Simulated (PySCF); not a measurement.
## C3H3ClOSi: geometry relaxation

The run: geometry relaxation of C3H3ClOSi, SMILES O=c1c([SiH3])c1Cl. Method and program: PBE0/cc-pVDZ geometry optimisation, gas phase (PySCF 2.14.0).

It belongs to a series of runs on one base structure; here: H replaced by Cl and [SiH3].

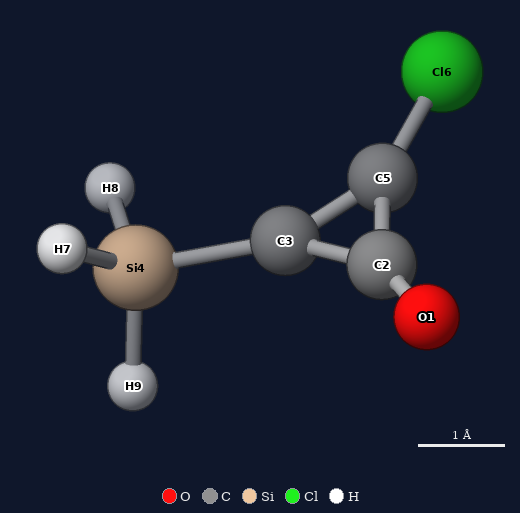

Figure 1. The starting structure (ball-and-stick view, seen at a tilt; atoms are numbered from 1 in the order of the input).

**Summary**

| quantity | value |
| --- | --- |
| outcome | converged |
| total energy | −940.476365 hartree |
| dipole moment | 3.36 D |
| point group | Cs |
| hardware | 1 CPU thread, shared host |
| wall time | 29 s |
| peak memory | 0.53 GiB |

**The input**
```
{"job": {"xc": "PBE0", "basis": "cc-pVDZ", "grid": 1, "kind": "geom"}, "charge": 0, "multiplicity": 1}
O      2.217307    -1.702983     0.471556
C      1.568359    -0.738845     0.217115
C      0.298121    -0.072459     0.021275
Si    -1.574338    -0.066203    -0.021568
C      1.449791     0.636740    -0.128863
Cl     2.056673     2.158038    -0.494297
H     -2.017187    -0.450486     1.316040
H     -2.020329     1.281333    -0.368256
H     -1.964836    -1.039141    -1.038181
```

The first line tells a small driver script what to run in PySCF; the rest is the geometry in Å.

Launch command:
```bash
OMP_NUM_THREADS=1 python <driver script> task.json out
```

**Output**
```
step   0  E = -940.47420524  max force = 0.014781
step   1  E = -940.47629891  max force = 0.004902
step   2  E = -940.47634773  max force = 0.001976
step   3  E = -940.47636130  max force = 0.000785
step   4  E = -940.47636247  max force = 0.000778
step   5  E = -940.47636094  max force = 0.001142
step   6  E = -940.47636167  max force = 0.001223
step   7  E = -940.47636457  max force = 0.000603
step   8  E = -940.47636511  max force = 0.000290
optimisation converged
```

**Trajectory as extended XYZ (Å, eV, eV/Å), 9 frames, from step=0 to step=8**
```
9
Properties=species:S:1:pos:R:3:forces:R:3 step=0 energy=-25591.60664
O     2.2173   -1.7030    0.4716    0.2819  -0.7601   0.1870
C     1.5684   -0.7389    0.2171    0.2058   0.3925  -0.0984
C     0.2981   -0.0725    0.0213    0.0803   0.4596  -0.1026
Si   -1.5743   -0.0662   -0.0216    0.5694   0.0211   0.0083
C     1.4498    0.6367   -0.1289   -0.4186  -0.5476   0.1297
Cl    2.0567    2.1580   -0.4943    0.1105   0.5050  -0.1245
H    -2.0172   -0.4505    1.3160   -0.2946  -0.2023   0.5586
H    -2.0203    1.2813   -0.3683   -0.2575   0.5762  -0.1497
H    -1.9648   -1.0391   -1.0382   -0.2773  -0.4444  -0.4084
9
Properties=species:S:1:pos:R:3:forces:R:3 step=1 energy=-25591.66361
O     3.5764   -1.4156    0.3583    0.0079   0.0893  -0.0316
C     2.9598   -0.4193    0.1120   -0.0607  -0.2178   0.0530
C     1.6695    0.2596   -0.0571    0.0492  -0.0203  -0.0009
Si   -0.2105    0.2388   -0.0685   -0.0677   0.0086  -0.0080
C     2.8176    0.9524   -0.2289    0.0646   0.2521  -0.0464
Cl    3.3955    2.5120   -0.6171   -0.0495  -0.1197   0.0252
H    -0.6843   -0.1704    1.2884    0.0354   0.0088   0.0083
H    -0.7111    1.6033   -0.4173   -0.0069  -0.0063   0.0049
H    -0.6544   -0.7639   -1.0839    0.0277   0.0053  -0.0045
9
Properties=species:S:1:pos:R:3:forces:R:3 step=2 energy=-25591.66494
O     3.5778   -1.4140    0.3517    0.0194   0.0303  -0.0139
C     2.9575   -0.4199    0.1094   -0.0716  -0.0693   0.0123
C     1.6686    0.2605   -0.0577    0.0300  -0.0115  -0.0042
Si   -0.2119    0.2389   -0.0671   -0.0249  -0.0034  -0.0003
C     2.8157    0.9552   -0.2298    0.0604   0.1016  -0.0108
Cl    3.3909    2.5122   -0.6171   -0.0260  -0.0478   0.0084
H    -0.6728   -0.1709    1.2936    0.0107   0.0033   0.0069
H    -0.7192    1.6011   -0.4145   -0.0043  -0.0044   0.0037
H    -0.6481   -0.7664   -1.0826    0.0064   0.0012  -0.0021
9
Properties=species:S:1:pos:R:3:forces:R:3 step=3 energy=-25591.66531
O     3.5817   -1.4101    0.3397    0.0171  -0.0139   0.0004
C     2.9562   -0.4183    0.1034   -0.0404   0.0192  -0.0129
C     1.6687    0.2624   -0.0589    0.0123   0.0155  -0.0107
Si   -0.2130    0.2365   -0.0632    0.0118  -0.0122   0.0063
C     2.8148    0.9599   -0.2320    0.0129  -0.0186   0.0154
Cl    3.3853    2.5155   -0.6178   -0.0040   0.0128  -0.0050
H    -0.6617   -0.1733    1.3015   -0.0035  -0.0013   0.0016
H    -0.7287    1.5957   -0.4090   -0.0009  -0.0004   0.0021
H    -0.6447   -0.7714   -1.0778   -0.0052  -0.0011   0.0028
9
Properties=species:S:1:pos:R:3:forces:R:3 step=4 energy=-25591.66534
O     3.5850   -1.4071    0.3301    0.0048  -0.0130   0.0014
C     2.9564   -0.4161    0.0979   -0.0087   0.0246  -0.0144
C     1.6691    0.2639   -0.0602   -0.0017   0.0183  -0.0102
Si   -0.2126    0.2335   -0.0593    0.0142  -0.0098   0.0062
C     2.8141    0.9634   -0.2342   -0.0011  -0.0400   0.0179
Cl    3.3805    2.5201   -0.6189    0.0017   0.0240  -0.0068
H    -0.6561   -0.1763    1.3071   -0.0039  -0.0027   0.0005
H    -0.7332    1.5910   -0.4042   -0.0001   0.0003   0.0016
H    -0.6447   -0.7758   -1.0725   -0.0052  -0.0019   0.0037
9
Properties=species:S:1:pos:R:3:forces:R:3 step=5 energy=-25591.66530
O     3.5943   -1.3978    0.3009   -0.0203  -0.0040   0.0014
C     2.9585   -0.4084    0.0802    0.0587   0.0185  -0.0113
C     1.6704    0.2690   -0.0643   -0.0275   0.0149  -0.0056
Si   -0.2109    0.2238   -0.0470    0.0063   0.0015   0.0030
C     2.8115    0.9740   -0.2416   -0.0249  -0.0504   0.0127
Cl    3.3653    2.5358   -0.6223    0.0090   0.0270  -0.0054
H    -0.6400   -0.1865    1.3239   -0.0004  -0.0043   0.0001
H    -0.7451    1.5768   -0.3891    0.0006  -0.0001   0.0014
H    -0.6455   -0.7899   -1.0547   -0.0014  -0.0031   0.0036
9
Properties=species:S:1:pos:R:3:forces:R:3 step=6 energy=-25591.66532
O     3.5988   -1.3926    0.2861   -0.0222   0.0024  -0.0002
C     2.9607   -0.4036    0.0706    0.0629   0.0087  -0.0063
C     1.6708    0.2717   -0.0668   -0.0261   0.0055  -0.0023
Si   -0.2100    0.2185   -0.0403   -0.0006   0.0053   0.0014
C     2.8098    0.9796   -0.2462   -0.0260  -0.0308   0.0053
Cl    3.3571    2.5448   -0.6247    0.0084   0.0151  -0.0021
H    -0.6315   -0.1930    1.3326    0.0025  -0.0032   0.0003
H    -0.7513    1.5691   -0.3805   -0.0002  -0.0008   0.0015
H    -0.6460   -0.7977   -1.0449    0.0013  -0.0022   0.0025
9
Properties=species:S:1:pos:R:3:forces:R:3 step=7 energy=-25591.66540
O     3.6012   -1.3893    0.2788   -0.0101   0.0058  -0.0022
C     2.9630   -0.4000    0.0652    0.0310  -0.0021  -0.0010
C     1.6706    0.2734   -0.0683   -0.0093  -0.0046  -0.0004
Si   -0.2096    0.2154   -0.0365   -0.0050   0.0048   0.0006
C     2.8082    0.9826   -0.2494   -0.0145   0.0028  -0.0027
Cl    3.3527    2.5502   -0.6269    0.0033  -0.0030   0.0018
H    -0.6265   -0.1979    1.3374    0.0037  -0.0013   0.0014
H    -0.7552    1.5647   -0.3751   -0.0013  -0.0015   0.0017
H    -0.6460   -0.8023   -1.0394    0.0022  -0.0009   0.0008
9
Properties=species:S:1:pos:R:3:forces:R:3 step=8 energy=-25591.66541
O     3.6043   -1.3852    0.2709    0.0003   0.0026  -0.0021
C     2.9651   -0.3961    0.0595    0.0060  -0.0007   0.0006
C     1.6704    0.2750   -0.0697    0.0011  -0.0090   0.0000
Si   -0.2095    0.2121   -0.0324   -0.0038   0.0029   0.0009
C     2.8063    0.9861   -0.2528   -0.0069   0.0149  -0.0056
Cl    3.3480    2.5553   -0.6294    0.0008  -0.0088   0.0028
H    -0.6204   -0.2031    1.3427    0.0028  -0.0004   0.0015
H    -0.7603    1.5597   -0.3690   -0.0016  -0.0014   0.0017
H    -0.6454   -0.8071   -1.0339    0.0014  -0.0002   0.0001
```

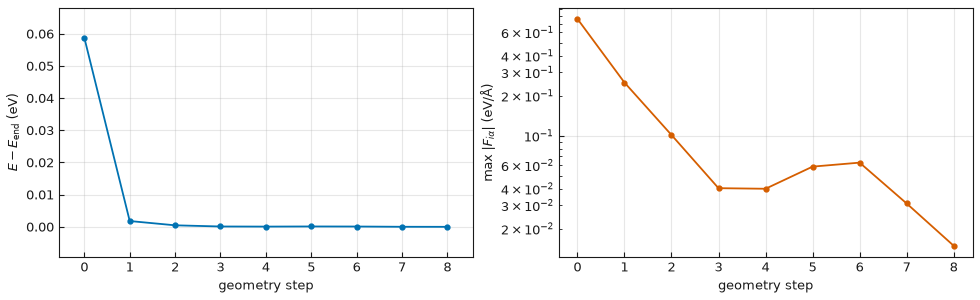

Figure 2. Progress of the relaxation, step by step (steps are counted from 0).

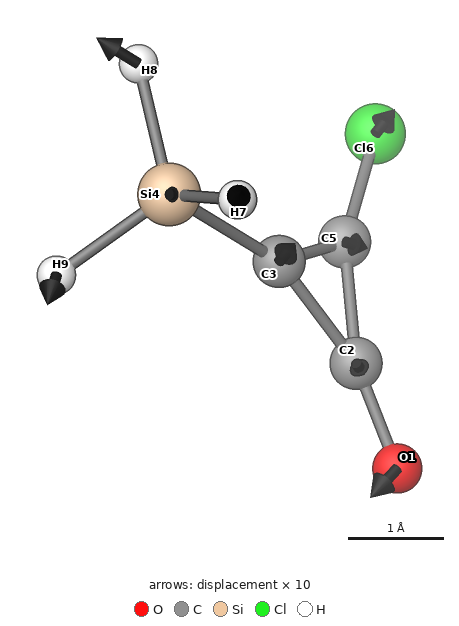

Figure 3. The starting structure with the displacements as black arrows, magnified 10 times (ball-and-stick view, seen at a tilt). The two geometries are laid on each other by the best rigid fit. The atom that moves furthest after the best rigid fit is H8 (0.054 Å). Largest moves by element: H 0.054 Å, O 0.047 Å, Cl 0.039 Å, C 0.037 Å, Si 0.014 Å. Among the contacts that change: Si4–H7 1.460 → 1.494 Å, C5–Cl6 1.678 → 1.702 Å, C2–C3 1.448 → 1.464 Å, C3–Si4 1.873 → 1.881 Å. Among the angles that change: O1–C2–C5 151.7° → 154.1°, H7–Si4–H9 112.4° → 110.3°. After 8 geometry steps the energy has fallen by 0.059 eV. The largest force component goes from 0.76 to 0.015 eV/Å. (Atoms are counted from 1 in the order of the input.)

Hardware: one thread of Arm Neoverse V1. The machine was shared with other jobs.
